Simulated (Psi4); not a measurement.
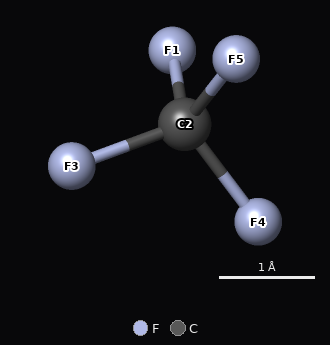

Fig. 1: The structure as given in the input (ball-and-stick view, seen at a tilt; atoms are numbered from 1 in the order of the input). Bond lengths as drawn: C–F 1.32 Å.

**Run report: CF4 (charge −1), geometry relaxation (part 1 of 4)**

- system: CF4, charge −1, multiplicity 2
- method: CAM-B3LYP/def2-SVPD, UKS (Psi4 1.11)

The geometry was optimised with CAM-B3LYP/def2-SVPD.

**The program's output**
```
gradient() will perform analytic gradient computation.

   => Loading Basis Set <=

    Name: DEF2-SVPD
    Role: ORBITAL
    Keyword: BASIS

         ---------------------------------------------------------
                                   SCF
                              UKS Reference
                        1 Threads,   1525 MiB Core
         ---------------------------------------------------------

  ==> Geometry <==

    Molecular point group: c1
    Full point group: C1

    Geometry (in Bohr), charge = -1, multiplicity = 2:

       Center              X                  Y                   Z               Mass
    ------------   -----------------  -----------------  -----------------  -----------------
         F           -1.628336891364     0.075931642159     1.888056639906    18.998403162730
         C            0.000128928636    -0.000069357841     0.000137089906    12.000000000000
         F            2.172278408636    -0.920621097841     0.810474329906    18.998403162730
         F           -0.897351141364    -1.459739167841    -1.812569470094    18.998403162730
         F            0.353328188636     2.304472432159    -0.886048090094    18.998403162730

  Running in c1 symmetry.

  Rotational constants: A =      0.19104  B =      0.19098  C =      0.19093 [cm^-1]
  Rotational constants: A =   5727.11424  B =   5725.30227  C =   5724.06256 [MHz]
  Nuclear repulsion =  205.910218588121069

  Charge       = -1
  Multiplicity = 2
  Electrons    = 43
  Nalpha       = 22
  Nbeta        = 21

  ==> Algorithm <==

  SCF Algorithm Type is DF.
  DIIS enabled.
  MOM disabled.
  Fractional occupation disabled.
  Guess Type is SAD.
  Energy threshold   = 1.00e-08
  Density threshold  = 1.00e-08
  Integral threshold = 1.00e-12

  ==> Primary Basis <==

  Basis Set: DEF2-SVPD
    Blend: DEF2-SVPD
    Number of shells: 44
    Number of basis functions: 112
    Number of Cartesian functions: 122
    Spherical Harmonics?: true
    Max angular momentum: 2

  ==> DFT Potential <==

   => LibXC <=

    Version 7.1.2

   => Composite Functional: CAM-B3LYP <=

    CAM-B3LYP Hyb-GGA Exchange-Correlation Functional

    Deriv               =              1
    GGA                 =           TRUE
    Meta                =          FALSE

    Exchange Hybrid     =           TRUE
    MP2 Hybrid          =          FALSE

   => Exchange Functionals <=

    0.3500         Becke 88 [omega = 0.3300]
    0.4600   Short-range recipe for B88 functional - erf [omega = 0.3300]

   => Exact (HF) Exchange <=

    0.4600            HF,LR [omega = 0.3300]
    0.1900               HF

   => Correlation Functionals <=

    0.1900   Vosko, Wilk & Nusair (VWN5)
    0.8100   Lee, Yang & Parr

   => LibXC Density Thresholds  <==

    XC_HYB_GGA_XC_CAM_B3LYP:  1.00E-14

   => Molecular Quadrature <=

    Radial Scheme          =       TREUTLER
    Pruning Scheme         =           NONE
    Nuclear Scheme         =       TREUTLER

    Blocking Scheme        =         OCTREE
    BS radius alpha        =              1
    Pruning alpha          =              1
    Radial Points          =             75
    Spherical Points       =            302
    Total Points           =         109959
    Total Blocks           =            887
    Max Points             =            256
    Max Functions          =            110
    Weights Tolerance      =       1.00E-15

   => Loading Basis Set <=

    Name: (DEF2-SVPD AUX)
    Role: JKFIT
    Keyword: DF_BASIS_SCF

  ==> Integral Setup <==

  DFHelper Memory: AOs need 0.111 GiB; user supplied 0.788 GiB.
  SCF_SUBTYPE=INCORE selected. In-core MEM_DF algorithm will be used.
  Using in-core AOs.

  ==> MemDFJK: Density-Fitted J/K Matrices <==

    J tasked:                   Yes
    K tasked:                   Yes
    wK tasked:                  Yes
    Omega:                3.300E-01
    Memory [MiB]:               806
    Algorithm:                 Core
    Schwarz Cutoff:           1E-12
    Mask sparsity (%):       0.0957
    Fitting Condition:        1E-10

   => Auxiliary Basis Set <=

  Basis Set: (DEF2-SVPD AUX)
    Blend: DEF2-UNIVERSAL-JKFIT
    Number of shells: 125
    Number of basis functions: 383
    Number of Cartesian functions: 461
    Spherical Harmonics?: true
    Max angular momentum: 4

  Cached 100.0% of DFT collocation blocks in 0.330 [GiB].

  Minimum eigenvalue in the overlap matrix is 1.0328719878E-03.
  Reciprocal condition number of the overlap matrix is 1.2777253290E-04.
    Using symmetric orthogonalization.

  ==> Pre-Iterations <==

  SCF Guess: Superposition of Atomic Densities via on-the-fly atomic UHF (no occupation information).

   -------------------------
    Irrep   Nso     Nmo
   -------------------------
     A        112     112
   -------------------------
    Total     112     112
   -------------------------

  ==> Iterations <==

                           Total Energy        Delta E     RMS |[F,P]|

   @DF-UKS iter SAD:  -436.96364566641614   -4.36964e+02   0.00000e+00
   @DF-UKS iter   1:  -436.87759750895526    8.60482e-02   5.73786e-03 ADIIS/DIIS
   @DF-UKS iter   2:  -436.83137810959590    4.62194e-02   7.07404e-03 ADIIS/DIIS
   @DF-UKS iter   3:  -437.01509841737425   -1.83720e-01   1.61190e-04 ADIIS/DIIS
   @DF-UKS iter   4:  -437.01540316767938   -3.04750e-04   6.92453e-05 DIIS
   @DF-UKS iter   5:  -437.01544929365986   -4.61260e-05   1.93330e-05 DIIS
   @DF-UKS iter   6:  -437.01545501212985   -5.71847e-06   4.03432e-06 DIIS
   @DF-UKS iter   7:  -437.01545538157643   -3.69447e-07   5.46292e-07 DIIS
   @DF-UKS iter   8:  -437.01545538458060   -3.00417e-09   4.96898e-07 DIIS
   @DF-UKS iter   9:  -437.01545538559049   -1.00988e-09   5.63661e-08 DIIS
   @DF-UKS iter  10:  -437.01545538563022   -3.97335e-11   1.07498e-08 DIIS
   @DF-UKS iter  11:  -437.01545538563198   -1.76215e-12   1.77096e-09 DIIS
  Energy and wave function converged.

  ==> Post-Iterations <==

   Electrons on quadrature grid:
      Nalpha   =   21.9999889415 ; deviation = -1.106e-05
      Nbeta    =   20.9999977961 ; deviation = -2.204e-06
      Ntotal   =   42.9999867376 ; deviation = -1.326e-05

   @Spin Contamination Metric:   6.106283498E-05
   @S^2 Expected:                7.500000000E-01
   @S^2 Observed:                7.500610628E-01
   @S   Expected:                5.000000000E-01
   @S   Observed:                5.000000000E-01

    Orbital Energies [Eh]
    ---------------------

    Alpha Occupied:

       1A    -24.669032     2A    -24.669024     3A    -24.669011
       4A    -24.668976     5A    -10.443447     6A     -1.289086
       7A     -1.167270     8A     -1.167235     9A     -1.167182
      10A     -0.643312    11A     -0.559634    12A     -0.559616
      13A     -0.559599    14A     -0.424124    15A     -0.424064
      16A     -0.396180    17A     -0.396149    18A     -0.396142
      19A     -0.349990    20A     -0.349974    21A     -0.349962
      22A      0.092219

    Alpha Virtual:

      23A      0.224205    24A      0.224207    25A      0.224209
      26A      0.304282    27A      0.304284    28A      0.305412
      29A      0.305428    30A      0.305450    31A      0.371522
      32A      0.409858    33A      0.409944    34A      0.410051
      35A      0.415891    36A      0.415895    37A      0.415902
      38A      0.433811    39A      0.541373    40A      0.541388
      41A      0.541406    42A      0.570476    43A      0.585606
      44A      0.585628    45A      0.585647    46A      0.697490
      47A      0.697585    48A      0.801247    49A      0.818473
      50A      0.818510    51A      0.818543    52A      0.877530
      53A      0.877552    54A      0.888589    55A      0.888598
      56A      0.888607    57A      0.942591    58A      0.942665
      59A      0.942738    60A      1.032522    61A      1.032561
      62A      1.032623    63A      1.055785    64A      1.055833
      65A      1.055876    66A      1.071000    67A      1.071150
      68A      1.217118    69A      1.217166    70A      1.217173
      71A      1.276589    72A      1.730089    73A      1.730156
      74A      1.911382    75A      1.911476    76A      1.911514
      77A      1.942691    78A      1.942950    79A      1.943103
      80A      1.977963    81A      2.254520    82A      2.254585
      83A      2.254660    84A      2.293873    85A      2.293940
      86A      2.368650    87A      2.368814    88A      2.368972
      89A      2.457503    90A      2.457717    91A      2.457832
      92A      2.463986    93A      3.445300    94A      3.445329
      95A      3.445404    96A      3.518372    97A      3.518382
      98A      3.518398    99A      3.537811   100A      3.537822
     101A      3.568331   102A      3.568375   103A      3.568427
     104A      3.723052   105A      3.723195   106A      3.723374
     107A      3.949389   108A      4.006905   109A      4.007302
     110A      4.199159   111A      4.199440   112A      4.199633

    Beta Occupied:

       1A    -24.668243     2A    -24.668236     3A    -24.668223
       4A    -24.668187     5A    -10.442977     6A     -1.287851
       7A     -1.165860     8A     -1.165825     9A     -1.165771
      10A     -0.642121    11A     -0.558872    12A     -0.558853
      13A     -0.558837    14A     -0.423413    15A     -0.423353
      16A     -0.395068    17A     -0.395038    18A     -0.395031
      19A     -0.349303    20A     -0.349287    21A     -0.349275

    Beta Virtual:

      22A      0.180179    23A      0.233860    24A      0.233862
      25A      0.233864    26A      0.301189    27A      0.301193
      28A      0.304103    29A      0.304120    30A      0.304138
      31A      0.369928    32A      0.409095    33A      0.409101
      34A      0.409106    35A      0.410845    36A      0.410931
      37A      0.411036    38A      0.437735    39A      0.537024
      40A      0.537039    41A      0.537056    42A      0.567974
      43A      0.582459    44A      0.582474    45A      0.582499
      46A      0.693399    47A      0.693497    48A      0.798985
      49A      0.815918    50A      0.815955    51A      0.815989
      52A      0.874978    53A      0.875000    54A      0.885134
      55A      0.885143    56A      0.885154    57A      0.939259
      58A      0.939332    59A      0.939405    60A      1.030032
      61A      1.030068    62A      1.030132    63A      1.053555
      64A      1.053609    65A      1.053645    66A      1.068351
      67A      1.068502    68A      1.215144    69A      1.215192
      70A      1.215199    71A      1.274157    72A      1.728200
      73A      1.728266    74A      1.909613    75A      1.909707
      76A      1.909745    77A      1.942187    78A      1.942445
      79A      1.942599    80A      1.975494    81A      2.252516
      82A      2.252581    83A      2.252656    84A      2.292383
      85A      2.292451    86A      2.368928    87A      2.369093
      88A      2.369251    89A      2.456434    90A      2.456640
      91A      2.456758    92A      2.462791    93A      3.445241
      94A      3.445270    95A      3.445345    96A      3.518377
      97A      3.518388    98A      3.518404    99A      3.537817
     100A      3.537828   101A      3.568458   102A      3.568503
     103A      3.568555   104A      3.723521   105A      3.723664
     106A      3.723842   107A      3.949925   108A      4.007358
     109A      4.007754   110A      4.199700   111A      4.199981
     112A      4.200174

    Final Occupation by Irrep:
              A
    DOCC [    21 ]
    SOCC [     1 ]
    NA   [    22 ]
    NB   [    21 ]

  @DF-UKS Final Energy:  -437.01545538563198

   => Energetics <=

    Nuclear Repulsion Energy =            205.9102185881210687
    One-Electron Energy =               -1023.1410516236767307
    Two-Electron Energy =                 415.3655941103546638
    DFT Exchange-Correlation Energy =     -35.1502164604309968
    Empirical Dispersion Energy =           0.0000000000000000
    VV10 Nonlocal Energy =                  0.0000000000000000
    Total Energy =                       -437.0154553856319808

  UHF NO Occupations:
  HONO-2 :   20  A 1.9999911
  HONO-1 :   21  A 1.9999911
  HONO-0 :   22  A 1.0000000
  LUNO+0 :   23  A 0.0000089
  LUNO+1 :   24  A 0.0000089
  LUNO+2 :   25  A 0.0000089
  LUNO+3 :   26  A 0.0000019

Computation Completed

Properties will be evaluated at   0.000000,   0.000000,   0.000000 [a0]

Properties computed using the SCF density matrix

 Multipole Moments:

 ------------------------------------------------------------------------------------
     Multipole            Electronic (a.u.)      Nuclear  (a.u.)        Total (a.u.)
 ------------------------------------------------------------------------------------

 L = 1.  Multiply by 2.5417464519 to convert [e a0] to [Debye]
 Dipole X            :         -0.0005321            0.0000407           -0.0004914
 Dipole Y            :          0.0003073           -0.0000219            0.0002854
 Dipole Z            :         -0.0004830            0.0000432           -0.0004398
 Magnitude           :                                                    0.0007186

 ------------------------------------------------------------------------------------

	total time  =         12 seconds =       0.20 minutes

         ------------------------------------------------------------
                                   SCF GRAD
         ------------------------------------------------------------

  ==> Geometry <==

    Molecular point group: c1
    Full point group: C1

    Geometry (in Bohr), charge = -1, multiplicity = 2:

       Center              X                  Y                   Z               Mass
    ------------   -----------------  -----------------  -----------------  -----------------
         F           -1.628336891364     0.075931642159     1.888056639906    18.998403162730
         C            0.000128928636    -0.000069357841     0.000137089906    12.000000000000
         F            2.172278408636    -0.920621097841     0.810474329906    18.998403162730
         F           -0.897351141364    -1.459739167841    -1.812569470094    18.998403162730
         F            0.353328188636     2.304472432159    -0.886048090094    18.998403162730

  Nuclear repulsion =  205.910218588121069

  ==> Basis Set <==

  Basis Set: DEF2-SVPD
    Blend: DEF2-SVPD
    Number of shells: 44
    Number of basis functions: 112
    Number of Cartesian functions: 122
    Spherical Harmonics?: true
    Max angular momentum: 2

  ==> DFJKGrad: Density-Fitted SCF Gradients <==

    Gradient:                    1
    J tasked:                  Yes
    K tasked:                  Yes
    wK tasked:                 Yes
    Omega:               3.300E-01
    Integrals threads:           1
    Memory [MiB]:             1144
    Schwarz Cutoff:          1E-12
    Fitting Condition:       1E-10

   => Auxiliary Basis Set <=

  Basis Set: (DEF2-SVPD AUX)
    Blend: DEF2-UNIVERSAL-JKFIT
    Number of shells: 125
    Number of basis functions: 383
    Number of Cartesian functions: 461
    Spherical Harmonics?: true
    Max angular momentum: 4

   => Molecular Quadrature <=

    Radial Scheme          =       TREUTLER
    Pruning Scheme         =           NONE
    Nuclear Scheme         =       TREUTLER

    Blocking Scheme        =         OCTREE
    BS radius alpha        =              1
    Pruning alpha          =              1
    Radial Points          =             75
    Spherical Points       =            302
    Total Points           =         109959
    Total Blocks           =            887
    Max Points             =            256
    Max Functions          =            110
    Weights Tolerance      =       1.00E-15

  -Total Gradient:
     Atom            X                  Y                   Z
    ------   -----------------  -----------------  -----------------
       1        0.004911813725    -0.000178572204    -0.005941197928
       2        0.000028232602     0.000026503277     0.000025652257
       3       -0.006727403501     0.002839207645    -0.002769098472
       4        0.002951532138     0.004652659091     0.005685400131
       5       -0.001120938300    -0.007484179000     0.002848120718

	total time  =          3 seconds =       0.05 minutes

    			-----------------------------------------

    			 OPTKING 3.0: for geometry optimizations

    			        with contributions from

    			-----------------------------------------

	                            ===> Fragment 1 <==

	 Z (Atomic Numbers)          Masses                          Geom
	       9.000000            18.998403         -1.62833689  0.07593164  1.88805664
	       6.000000            12.000000          0.00012893 -0.00006936  0.00013709
	       9.000000            18.998403          2.17227841 -0.92062110  0.81047433
	       9.000000            18.998403         -0.89735114 -1.45973917 -1.81256947
	       9.000000            18.998403          0.35332819  2.30447243 -0.88604809

	 - Coordinate -           - BOHR/RAD -       - ANG/DEG -
	 R(1,2)           =         2.494377           1.319968
	 R(2,3)           =         2.494453           1.320008
	 R(2,4)           =         2.494396           1.319978
	 R(2,5)           =         2.494191           1.319869
	 B(1,2,3)         =         1.911204         109.503915
	 B(1,2,4)         =         1.910237         109.448531
	 B(1,2,5)         =         1.910506         109.463938
	 B(3,2,4)         =         1.910738         109.477196
	 B(3,2,5)         =         1.910374         109.456344
	 B(4,2,5)         =         1.910741         109.477400
	 O(1,2,3,4)       =        -0.955090         -54.722602
	 O(1,2,3,5)       =         0.955003          54.717632
	 O(1,2,4,5)       =        -0.955786         -54.762491
	 O(3,2,1,4)       =         0.954840          54.708287
	 O(3,2,1,5)       =        -0.955069         -54.721424
	 O(3,2,4,5)       =         0.955418          54.741420
	 O(4,2,1,3)       =        -0.955323         -54.735973
	 O(4,2,1,5)       =         0.955668          54.755754
	 O(4,2,3,5)       =        -0.955234         -54.730894
	 O(5,2,1,3)       =         0.955418          54.741423
	 O(5,2,1,4)       =        -0.955534         -54.748052
	 O(5,2,3,4)       =         0.955416          54.741318
```

Cost: the Psi4 run behind this (5 atoms in its input) needed 43 s (wall time) on one thread of Intel Xeon Platinum 8259CL (Skylake/Cascade Lake). The host was shared with other jobs, which can slow a run.
